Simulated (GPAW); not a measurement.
# Eigenchannels: Sc chain with one Na atom in line

The transmission of a Sc chain with one Na atom in line is taken apart here into eigenchannels, independent ways through the junction (PBE in GPAW, DZP basis). They are numbered by size at each energy, so that one number can stand for different waves at different energies. The atoms stand where they were built, without relaxation. Both spins are treated alike.

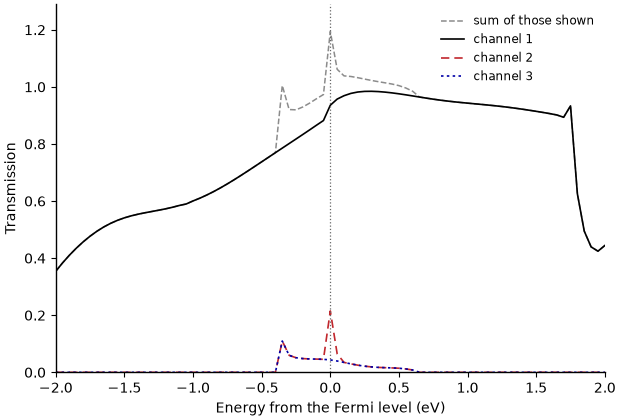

At the Fermi level channel 1, channel 2 and channel 3 pass 0.94, 0.22 and 0.04 of an electron wave for each spin; at low temperature one of them carries about 80 % of the current. The leads are straight, evenly spaced chains, which a free chain of such atoms needn't be.

Unless a measurement is named, the values are calculated.

Run time: 2.4 min on 2 threads of Arm Neoverse V2, shared host (GPAW, transmission, PBE, LCAO, NaSc12, 13 atoms, k-mesh 1×1×2, basis dzp, transverse mesh 1×1).
